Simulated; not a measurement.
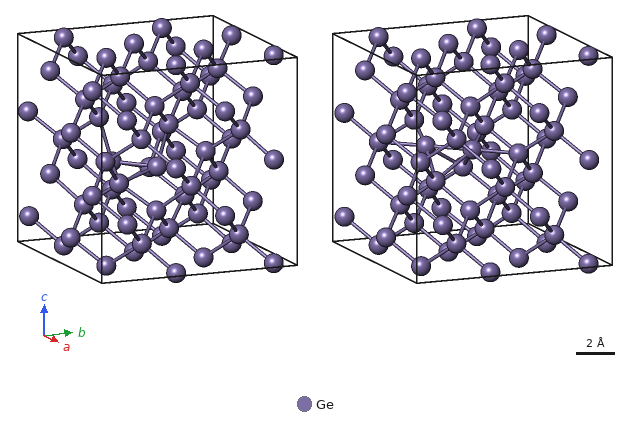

Two geometries of a defect cell of composition Ge$_{65}$ (cell charge −1), drawn at one scale. One is the start of a relaxation, the other its converged end. A ball-and-stick model of the cell of the calculation (origin shifted), seen slightly off an axis.

Computed with DFT, PBEsol, PAW, plane waves. Settings: plane-wave cutoff 420 eV; k-point mesh 1 × 1 × 1; mesh shifted by (0.25, 0.25, 0.25); collinear spin; atoms relaxed in a fixed cell; force threshold 0.03 eV/Å; at most 80 steps.

Question: Which geometry has the lower energy?

Answer: The left one is the relaxed one. The energy falls by 25.564 eV per cell of the calculation in 8 geometry steps. The largest force component goes from 48 to 0.026 eV/Å. The largest move is that of a Ge atom, 0.93 Å along −c. The lattice vectors keep their values. Near-neighbour distances that change, for instance: Ge–Ge 1.518 → 2.468 Å, Ge–Ge 1.546 → 2.469 Å, Ge–Ge 2.658 → 2.994 Å, Ge–Ge 2.702 → 2.982 Å. Among the angles between lasting bonds that change: Ge–Ge–Ge 133.7° → 110.6°, Ge–Ge–Ge 90.9° → 113.7°, Ge–Ge–Ge 90.7° → 113.3°. Cost: 10 s on 1 × NVIDIA GB200 with 8 threads of Arm Neoverse-V2, peak memory 2.1 GiB.

Limits of the set-up: the cell is charged, on a uniform background, and energies carry no finite-size correction.
